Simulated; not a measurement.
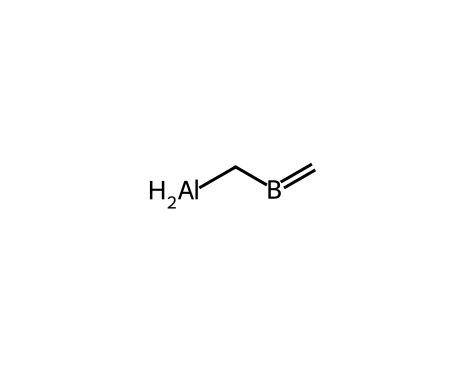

Figure made from data computed with an electronic-structure code.

Skeletal drawing of a molecule.

**Write the SMILES.**

C=B[CH2][AlH2]

**What is the molecular formula?**

C2H6AlB.

**An optimisation with PBE0-D4/def2-TZVP gave a structure of which point group?**

Cs. Other conformers may differ.

Run time: the PBE0-D4/def2-TZVP relaxation behind this (10 atoms in its input) took 4.5 min of wall time on 2 threads of Intel Xeon Platinum 8259CL. The host was shared with other jobs. The program was a development build.
